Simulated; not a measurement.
## Scatterers in a linear Bi chain

Which defect blocks the current most, and in which spin?

Calculated with an electronic-structure code; DFT PBE, plane waves, PAW; relaxation of a chain's period, in the first sound run; inputs show where later runs differ.

## 1. The structure

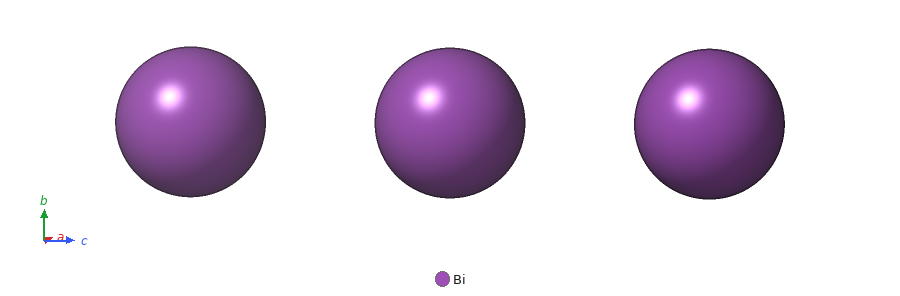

The starting structure, seen from the side, with the c axis across the page (bismuth purple). 1×1×2 cells are drawn. Some periodic images of atoms are drawn too.

The cell holds 1 atom: 1 Bi. Its edges and angles: a = 7.500 Å, b = 7.500 Å, c = 2.753 Å, α = 90.0°, β = 90.0°, γ = 90.0°. Vacuum lies along a and b. The structure's axis is c.

## 2. The relaxed wire

Band widths follow the bond lengths, so the chain is relaxed first. The atoms and the third cell vector are free; the box across stays fixed as vacuum. Moments are seeded so that a magnetic state can form if it lies lower. A Fermi-Dirac smearing is set since the result may be a metal. The pressure printed is a third of the stress's trace over the whole box, vacuum included; only the stress along the axis is relaxed.

Input file input.yaml:

```yaml
crystal:
  lattice:
    - [7.5, 0.0, 0.0]
    - [0.0, 7.5, 0.0]
    - [0.0, 0.0, 2.7528]
  atoms:
    - { symbol: Bi, position: [0.5, 0.5, 0.0], spin: 0.5 }
magnetization:
  spin_polarized: true
kpoints:
  mp_grid: { grid: [1, 1, 30] }
scf:
  occupations: { method: fermi_dirac, width: 0.05 }
hamiltonian:
  xc: pbe
relax:
  cell: { fix: [a, b, alpha, beta, gamma] }
  max_steps: 60
```

The run is started by

```bash
$ dft run input.yaml --threads 4 --pin off --max-ram 8192MiB --backend cpu --events-out ev --progress --plain --runs-dir out
```

Numbers of over 12 decimals in the logs are rounded to 6 here.

Output:

```text
Engine: dft, aarch64-unknown-linux-gnu
Pseudopotentials: kind: paw
Pseudopotential: Bi, paw, valence charge 15, recommended cutoff 420 eV (normal), Bi.paw
Functional definition: PBE
  parameter kappa = 0.804
  parameter beta = 0.066725
  exchange = pbe_x(kappa = kappa, mu = beta*pi^2/3)
  correlation = pbe_c(beta = beta)
Crystal: 1 atoms, lattice volume = 154.845 Å³
Basis set: ecut = 420 eV, 3089 PW (Γ), exchange–correlation on 108×108×40 points (8 copies of the dense FFT grid, shifted against one another)
Bands: 12, of which v1, the nominal top of the filled ones, is band 8 counted from 1 (7 counted from 0)
Symmetry: 16 space group operations
Space group: P4/mmm (ITA 123), of the structure as read, at distance tolerance 5.4e-5 Å
Magnetic group: BNS 123.339 (UNI 999), of the structure as read, at distance tolerance 5.4e-5 Å
k-points: 16 of 30
Non-local potential: Bi, projectors of the file, l = 0: 2, l = 1: 2, l = 2: 2, l = 3: 2
PAW form: soft (Blöchl's): semilocal exchange-correlation on the pseudo side does not see the compensation charge
PAW one-centre angular grid: Bi, 590 points (default); XC on 64 Gauss nodes
Initial density: superposition of atomic densities (neutral atoms: chi_scale 0, normalization atom)
Starting moments: Σ|m| = 0.5 μB on 1 of 1 site
Initial wavefunctions: pseudopotential atomic-orbital guess
Functional: x = pbe(κ = 0.804, μ = 0.219515), c = pbe(β = 0.066725)
iter 1 solved again at ethr=5.56e-4 eV; its pass at ethr=3.10e-3 eV (dr2=8.34e-2 eV) is discarded
SCF iter   1: F=—  HF=-12395.342374 eV  |F-HF|=—  |Δ(HF+E_count)|=         —  Δρ=9.18e-3 (↑9.18e-3 ↓8.21e-3)  dr2=8.57e-2  dr2_m=9.76e-2  M=0.019 μB ∫|m|=0.021 μB  β_m=0.30  ethr=5.56e-4  ⟨swp⟩=1.3  Hψ=3253  notcnv=0
preconditioner: auto → none  [insulator: Δε(μ)=0.251 eV  Ē_g=7.186 eV  σ=0.050 eV  W_gap=0.85  n_scr=12 (ndim 8)  ℏωp=5.6 eV  f_vac=0.612  D(μ)=0.41/eV (n_scr^D=0)  ε∞_Penn≈1.6]
SCF iter   2: F=—  HF=-12395.333030 eV  |F-HF|=—  |Δ(HF+E_count)|=   9.34e-3  Δρ=6.39e-3 (↑6.39e-3 ↓5.73e-3)  dr2=3.07e-2  dr2_m=4.85e-2  M=0.012 μB ∫|m|=0.014 μB  β_m=0.30  ethr=5.56e-4  ⟨swp⟩=2.0  Hψ=476  notcnv=0
SCF iter   3: F=—  HF=-12395.328700 eV  |F-HF|=—  |Δ(HF+E_count)|=   4.33e-3  Δρ=4.17e-3 (↑4.17e-3 ↓4.09e-3)  dr2=5.67e-4  dr2_m=2.41e-2  M=0.008 μB ∫|m|=0.010 μB  β_m=0.30  ethr=2.05e-4  ⟨swp⟩=2.7  Hψ=645  notcnv=0
SCF iter   4: F=—  HF=-12395.332359 eV  |F-HF|=—  |Δ(HF+E_count)|=   3.66e-3  Δρ=2.93e-3 (↑2.89e-3 ↓2.93e-3)  dr2=9.00e-5  dr2_m=1.20e-2  M=0.006 μB ∫|m|=0.007 μB  β_m=0.30  ethr=3.78e-6  ⟨swp⟩=2.4  Hψ=628  notcnv=0
SCF iter   5: F=—  HF=-12395.334176 eV  |F-HF|=—  |Δ(HF+E_count)|=   1.82e-3  Δρ=2.07e-3 (↑2.02e-3 ↓2.07e-3)  dr2=7.72e-6  dr2_m=5.95e-3  M=0.004 μB ∫|m|=0.005 μB  β_m=0.30  ethr=6.00e-7  ⟨swp⟩=2.2  Hψ=571  notcnv=0
SCF iter   6: F=—  HF=-12395.335068 eV  |F-HF|=—  |Δ(HF+E_count)|=   8.92e-4  Δρ=1.44e-3 (↑1.44e-3 ↓1.44e-3)  dr2=2.31e-7  dr2_m=2.95e-3  M=0.003 μB ∫|m|=0.004 μB  β_m=0.30  ethr=5.15e-8  ⟨swp⟩=2.8  Hψ=674  notcnv=0
SCF iter   7: F=—  HF=-12395.335515 eV  |F-HF|=—  |Δ(HF+E_count)|=   4.47e-4  Δρ=1.02e-3 (↑1.02e-3 ↓1.01e-3)  dr2=5.28e-8  dr2_m=1.46e-3  M=0.002 μB ∫|m|=0.003 μB  β_m=0.30  ethr=1.54e-9  ⟨swp⟩=3.2  Hψ=715  notcnv=0
Mixer restart at iter 7: flushing history
spin-set hold released at iteration 7 (site moments contracting): the magnetisation degrees of freedom join the quasi-Newton model from the next iteration; the mixer history was flushed
SCF iter   8: F=—  HF=-12395.335740 eV  |F-HF|=—  |Δ(HF+E_count)|=   2.25e-4  Δρ=7.16e-4 (↑7.16e-4 ↓7.15e-4)  dr2=2.39e-8  dr2_m=7.27e-4  M=0.002 μB ∫|m|=0.002 μB  β_m=0.65  ethr=3.52e-10  ⟨swp⟩=3.5  Hψ=742  notcnv=0
SCF iter   9: F=—  HF=-12395.335968 eV  |F-HF|=—  |Δ(HF+E_count)|=   2.28e-4  Δρ=7.87e-6 (↑7.87e-6 ↓7.83e-6)  dr2=6.17e-10  dr2_m=8.74e-8  M=0.000 μB ∫|m|=0.000 μB  β_m=0.82  ethr=1.60e-10  ⟨swp⟩=4.8  Hψ=981  notcnv=0
SCF iter  10: F=—  HF=-12395.335982 eV  |F-HF|=—  |Δ(HF+E_count)|=   1.35e-5  Δρ=2.44e-6 (↑2.44e-6 ↓2.28e-6)  dr2=1.19e-10  dr2_m=7.90e-9  M=0.000 μB ∫|m|=0.000 μB  β_m=0.91  ethr=4.12e-12  ⟨swp⟩=4.7  Hψ=1116  notcnv=0
SCF iter  11: F=—  HF=-12395.335982 eV  |F-HF|=—  |Δ(HF+E_count)|=   1.62e-8  Δρ=2.43e-7 (↑1.97e-7 ↓2.43e-7)  dr2=2.31e-10  dr2_m=1.87e-11  M=0.000 μB ∫|m|=0.000 μB  β_m=0.82  ethr=1.00e-12  ⟨swp⟩=4.0  Hψ=1050  notcnv=0
SCF iter  12: F=-12395.335982 eV  HF=-12395.335982 eV  |F-HF|=1.82e-12  |Δ(HF+E_count)|=  8.00e-11  Δρ=6.44e-8 (↑6.44e-8 ↓6.19e-8)  dr2=1.21e-11  dr2_m=3.81e-12  M=0.000 μB ∫|m|=0.000 μB  ethr=1.00e-12  ⟨swp⟩=2.7  Hψ=790  notcnv=0
WARN: the starting moments were not kept: the SCF closed with an absolute magnetisation of 1.6e-6 μB, where they sum to 0.5 μB in size (1 site). That is at most 0.1 of that sum. Measured as dr2_m measures the in/out step, that magnetisation stands 2.8e-13 eV from none, at or under the dr2_threshold of 1.0e-7 eV: it is no larger than a step whose dr2_m would equal this threshold. The system may hold no moment; this SC [...]
SCF 1 converged in 12 iterations: F = -12395.335982 eV  dr2 = 1.21e-11
  greatest PAW one-centre occupation: 0.987 electrons in one spin orbital (limit 2), on the Bi atom at site 0 (counted from 0), in its partial waves of l = 2
relax step   1: F+E_penalty+E_count = -12395.33598190 eV  Δ(F+E_penalty+E_count) = +0.000e0 eV  max|allowed force component| = 0.000e0 eV/Å  Δτ_max = 0.0000 Å  P = +1.146 GPa  Ω = 154.845 Å³  fix = [a, b, alpha, beta, gamma]  reactions: a +0.269, b +0.269 GPa  (12 SCF iters, dr2 threshold 1.00e-7 eV, accepted)
Crystal: 1 atoms, lattice volume = 162.394 Å³
Basis set: ecut = 420 eV, 3185 PW (Γ), exchange–correlation on 108×108×40 points (8 copies of the dense FFT grid, shifted against one another)
Initial density: handed on by an earlier stage of this run
Starting moments: Σ|m| = 0.5 μB on 1 of 1 site; this step starts from the density that it was given
Initial wavefunctions: those handed on with the density
iter 1 solved again at ethr=4.00e-5 eV; its pass at ethr=3.10e-3 eV (dr2=6.00e-3 eV) is discarded
SCF iter   1: F=—  HF=-12395.382321 eV  |F-HF|=—  |Δ(HF+E_count)|=         —  Δρ=8.30e-4 (↑6.20e-4 ↓8.30e-4)  dr2=6.15e-3  dr2_m=1.64e-4  M=-0.003 μB ∫|m|=0.004 μB  β_m=0.30  ethr=4.00e-5  ⟨swp⟩=2.1  Hψ=3436  notcnv=0
preconditioner: auto → none  [insulator: Δε(μ)=0.259 eV  Ē_g=6.752 eV  σ=0.050 eV  W_gap=0.86  n_scr=12 (ndim 8)  ℏωp=5.4 eV  f_vac=0.631  D(μ)=0.58/eV (n_scr^D=0)  ε∞_Penn≈1.6]
[...]
SCF iter   4: F=-12395.383115 eV  HF=-12395.383115 eV  |F-HF|=1.62e-9  |Δ(HF+E_count)|=   1.38e-7  Δρ=1.60e-6 (↑1.60e-6 ↓1.31e-6)  dr2=6.54e-9  dr2_m=2.49e-9  M=0.000 μB ∫|m|=0.000 μB  β_m=0.63  ethr=5.02e-10  ⟨swp⟩=2.8  Hψ=1380  notcnv=0
iter 5 did not close the SCF: its close was put off for a magnetic moment that had not settled (scf_convergence_deferred on its scf_iter line)
SCF iter   5: F=-12395.383115 eV  HF=-12395.383115 eV  |F-HF|=6.29e-10  |Δ(HF+E_count)|=   1.11e-9  Δρ=6.70e-7 (↑6.70e-7 ↓5.05e-7)  dr2=1.91e-10  dr2_m=4.68e-10  M=0.000 μB ∫|m|=0.000 μB  β_m=0.81  ethr=4.36e-11  ⟨swp⟩=1.8  Hψ=1175  notcnv=0
SCF iter   6: F=-12395.383115 eV  HF=-12395.383115 eV  |F-HF|=5.46e-12  |Δ(HF+E_count)|=  7.79e-10  Δρ=8.36e-8 (↑5.63e-8 ↓8.36e-8)  dr2=6.54e-12  dr2_m=6.00e-12  M=0.000 μB ∫|m|=0.000 μB  ethr=1.27e-12  ⟨swp⟩=1.0  Hψ=1142  notcnv=0
the starting moments were not kept: the SCF closed with an absolute magnetisation of 1.4e-6 μB, where they sum to 0.5 μB in size (1 site). That is at most 0.1 of that sum. Measured as dr2_m measures the in/out step, that magnetisation stands 3.6e-13 eV from none, at or under the dr2_threshold of 1.0e-7 eV: it is no larger than a step whose dr2_m would equal this threshold.
SCF 3 converged in 6 iterations: F = -12395.383115 eV  dr2 = 6.54e-12
relax step   3: F+E_penalty+E_count = -12395.38311480 eV  Δ(F+E_penalty+E_count) = -3.121e-3 eV  max|allowed force component| = 0.000e0 eV/Å  Δτ_max = 0.0000 Å  P = +0.114 GPa  Ω = 161.147 Å³  energy of the carried Pulay correction = -3.516e-4 eV  fix = [a, b, alpha, beta, gamma]  reactions: a +0.270, b +0.270 GPa  (6 SCF iters, dr2 threshold 1.00e-7 eV, accepted)
[...]
relax step   4: F+E_penalty+E_count = -12395.38349512 eV  Δ(F+E_penalty+E_count) = -3.803e-4 eV  max|allowed force component| = 0.000e0 eV/Å  Δτ_max = 0.0000 Å  P = +0.179 GPa  Ω = 160.598 Å³  energy of the carried Pulay correction = -3.213e-4 eV  fix = [a, b, alpha, beta, gamma]  reactions: a +0.270, b +0.270 GPa  (6 SCF iters, dr2 threshold 9.75e-8 eV, accepted)
Initial wavefunctions: pseudopotential atomic-orbital guess (no wavefunctions were taken with the density)
iter 1 solved again at ethr=1.85e-7 eV; its pass at ethr=3.10e-3 eV (dr2=2.78e-5 eV) is discarded
SCF iter   1: F=—  HF=-12395.381708 eV  |F-HF|=—  |Δ(HF+E_count)|=         —  Δρ=7.64e-5 (↑7.64e-5 ↓7.64e-5)  dr2=1.01e-6  dr2_m=7.87e-13  M=0.000 μB ∫|m|=0.000 μB  β_m=0.30  ethr=1.85e-7  ⟨swp⟩=3.9  Hψ=3880  notcnv=0
preconditioner: auto → none  [insulator: Δε(μ)=0.321 eV  Ē_g=6.855 eV  σ=0.050 eV  W_gap=0.92  n_scr=12 (ndim 8)  ℏωp=5.5 eV  f_vac=0.628  D(μ)=0.43/eV (n_scr^D=0)  ε∞_Penn≈1.6]
SCF iter   2: F=—  HF=-12395.382744 eV  |F-HF|=—  |Δ(HF+E_count)|=   1.04e-3  Δρ=5.34e-5 (↑5.34e-5 ↓5.34e-5)  dr2=4.72e-7  dr2_m=5.43e-13  M=0.000 μB ∫|m|=0.000 μB  β_m=0.61  ethr=6.73e-9  ⟨swp⟩=2.1  Hψ=473  notcnv=0
SCF iter   3: F=—  HF=-12395.383752 eV  |F-HF|=—  |Δ(HF+E_count)|=   1.01e-3  Δρ=2.98e-6 (↑2.98e-6 ↓2.98e-6)  dr2=9.09e-9  dr2_m=4.68e-14  M=-0.000 μB ∫|m|=0.000 μB  β_m=0.60  ethr=3.15e-9  ⟨swp⟩=2.6  Hψ=586  notcnv=0
SCF iter   4: F=—  HF=-12395.383752 eV  |F-HF|=—  |Δ(HF+E_count)|=   4.68e-8  Δρ=6.07e-7 (↑6.05e-7 ↓6.07e-7)  dr2=1.05e-9  dr2_m=2.28e-14  M=-0.000 μB ∫|m|=0.000 μB  β_m=0.71  ethr=6.06e-11  ⟨swp⟩=2.6  Hψ=515  notcnv=0
SCF iter   5: F=—  HF=-12395.383753 eV  |F-HF|=—  |Δ(HF+E_count)|=   9.56e-7  Δρ=9.79e-8 (↑9.79e-8 ↓9.71e-8)  dr2=1.59e-10  dr2_m=2.18e-15  M=-0.000 μB ∫|m|=0.000 μB  β_m=0.68  ethr=6.98e-12  ⟨swp⟩=3.2  Hψ=653  notcnv=0
SCF iter   6: F=—  HF=-12395.383733 eV  |F-HF|=—  |Δ(HF+E_count)|=   2.04e-5  Δρ=1.73e-7 (↑1.73e-7 ↓1.73e-7)  dr2=1.60e-10  dr2_m=2.59e-16  M=-0.000 μB ∫|m|=0.000 μB  β_m=0.84  ethr=1.06e-12  ⟨swp⟩=4.0  Hψ=768  notcnv=0
SCF iter   7: F=—  HF=-12395.383733 eV  |F-HF|=—  |Δ(HF+E_count)|=  2.44e-10  Δρ=1.58e-7 (↑1.58e-7 ↓1.58e-7)  dr2=1.34e-10  dr2_m=1.21e-16  M=-0.000 μB ∫|m|=0.000 μB  β_m=0.92  ethr=1.06e-12  ⟨swp⟩=1.0  Hψ=384  notcnv=0
SCF iter   8: F=—  HF=-12395.383733 eV  |F-HF|=—  |Δ(HF+E_count)|=  6.75e-10  Δρ=1.10e-7 (↑1.10e-7 ↓1.10e-7)  dr2=6.01e-11  dr2_m=1.95e-17  M=-0.000 μB ∫|m|=0.000 μB  β_m=0.68  ethr=1.00e-12  ⟨swp⟩=1.6  Hψ=420  notcnv=0
SCF iter   9: F=-12395.383733 eV  HF=-12395.383733 eV  |F-HF|=3.46e-11  |Δ(HF+E_count)|=  6.28e-10  Δρ=2.75e-8 (↑2.75e-8 ↓2.75e-8)  dr2=3.95e-12  dr2_m=1.01e-17  M=-0.000 μB ∫|m|=0.000 μB  ethr=1.00e-12  ⟨swp⟩=4.6  Hψ=1598  notcnv=0
the starting moments were not kept: the SCF closed with an absolute magnetisation of 2.1e-9 μB, where they sum to 0.5 μB in size (1 site). That is at most 0.1 of that sum. Measured as dr2_m measures the in/out step, that magnetisation stands 5.1e-19 eV from none, at or under the dr2_threshold of 1.0e-11 eV: it is no larger than a step whose dr2_m would equal this threshold.
SCF 5 converged in 9 iterations: F = -12395.383733 eV  dr2 = 3.95e-12
relax step   5: F+E_penalty+E_count = -12395.38373283 eV  Δ(F+E_penalty+E_count) = -2.377e-4 eV  max|allowed force component| = 0.000e0 eV/Å  Δτ_max = 0.0000 Å  P = +0.177 GPa  Ω = 160.598 Å³  fix = [a, b, alpha, beta, gamma]  reactions: a +0.269, b +0.269 GPa  stress off target by 8.51e-3 GPa on what of the cell is left free  SCF on the basis re-selected at this cell (its energy is not comparable with the rows above)  (9 SCF iters)
basis re-selected at this cell: Δ(F+E_penalty+E_count) = -2.377e-4 eV, ΔP = -0.002 GPa vs the last step (what re-selecting the basis moved, of the pressure what is left beyond the Pulay correction that the steps carried, after the strain that the cell walked since its last selection, with what the two solves' SCF thresholds leave and, on support functions, any second-order correction that the steps lacked; it is no measure of the basis error at this ecutwfc). This SCF's stress stands 8.51e-3 GPa from its target on what of the cell is left free (relax.cell.stress_tol is 5.00e-2 GPa) and its largest allowed force component is 0.00e0 eV/Å (relax.f_tol is 1.00e-2 eV/Å): [rest of the remark cut]
SCF converged after 9 iterations
Magnetization: -0.0000 μB (7.5000 up, 7.5000 down)
Absolute magnetization: 0.0000 μB (∫|ρ↑−ρ↓|, with the PAW one-centre terms)
Spin contamination: 0.0000 ħ² per cell (⟨S²⟩ above its minimum at these occupations)
Per-site moments (μB) at R_I (Å): [(-2.238541833254975e-11, 1.177718)]
Free energy (F): -12395.383733 eV
Harris-Foulkes:  -12395.383733 eV  (|F-HF|=3.46e-11)
Internal energy: -12395.378856 eV  (E = F + TS)
E sigma→0 (E₀):  -12395.381294 eV
Entropy (-TS):   -0.004877 eV (-4.877 meV/atom)
Fermi energy:    -1.397226 eV
--- Per-component energies (eV) ---
  E_band       = -271.893739
  E_kinetic    = 301.665408
  E_local      = -3136.486209  (includes V_loc(G=0)·N_el)
  E_nonlocal   = 559.235236
  E_hartree    = 1216.003505
  E_xc         = -149.750121
  E_vxc        = -142.135384  (∫ρ·V_xc dr)
  E_paw        = -10663.293258  (= ΣΔE_a)
  E_vpaw       = -286.179395  (= ΣTr[D̂ρ^β])
  E_aug_tail   = -0.000437  (compensation charges beyond the density's cutoff)
  E_ewald      = -522.752981
  E_smearing   = -0.004877  (= −TS)
  E_closure    = -0.000000  (closes the sum)
  Σ components = -12395.383733   (vs F -12395.383733, Δ=0.00e0)
--- Forces (eV/Å), atoms counted from 1 ---
  atom   1  Bi     0.00000000    -0.00000000     0.00000000
  max |Σ_I F_I| component: 1.89e-28 eV/Å
--- Stress (GPa, compression-positive) ---
        0.269472       0.000000       0.000000
        0.000000       0.269472       0.000000
        0.000000       0.000000      -0.008515
  P = ⅓ Tr σ = 0.1768 GPa (1.768 kbar)
--- Relaxed structure (4 steps of the walk, 4 accepted, 1 SCFs on fresh bases) ---
  F+E_penalty+E_count = -12395.38373283 eV   max|allowed force component| = 0.000e0 eV/Å   (the final SCF, on the basis selected at the relaxed cell)
  cell:  # Å, volume = 160.5979 Å³
    - [7.5, 0.0, 0.0]
    - [0.0, 7.5, 0.0]
    - [0.0, 0.0, 2.855074]
  atoms:
    - { symbol: Bi, position: [0.5, 0.5, 0.0] }
```

Run time: 5.7 s. Hardware: 4 threads of Arm Neoverse V2, shared host; peak memory 0.41 GiB.

Relaxation path:

```tsv
step	energy less that of the first step (eV)	largest force component (eV/Å)	pressure (GPa)	volume (Å³)
1	0.0000	0.0000	1.15	154.84
2	-0.0440	0.0000	-0.01	162.39
3	-0.0471	0.0000	0.11	161.15
4	-0.0475	0.0000	0.18	160.60
5*	-0.0478	0.0000	0.18	160.60
```

Relaxation steps marked * repeat the geometry before them on a plane-wave basis chosen anew for their cell, so energy and pressure can jump there.

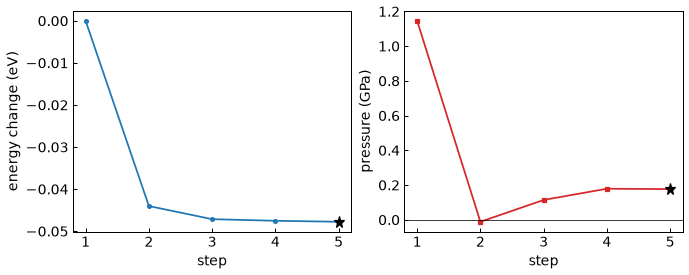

Energy and pressure along the relaxation. Stars mark steps on a basis chosen anew.

```tsv
cell as run	before	after	change
c (Å)	2.753	2.855	+3.7 %
```

The relaxed structure:

```xyz
1
Lattice="7.5000 0.0000 0.0000 0.0000 7.5000 0.0000 0.0000 0.0000 2.8551" Properties=species:S:1:pos:R:3
Bi    3.7500    3.7500    0.0000
```

This step gave:

```
energy at zero smearing    : -12395.3813 eV
cell length along the wire : 2.855 Å
```

The cell's length comes to 2.855 Å with no moment.

(Continued in part 2 of 3.)

[Logs are printed without paths, hosts, clocks, repeated set-up lines and the standing remarks that a program may print on its own settings, such as how far it seeks lower states.]

[Hosts, paths, dates, database ids (printed as entryN), source tags and the programs' standing remarks are cut or masked in the printed files.]
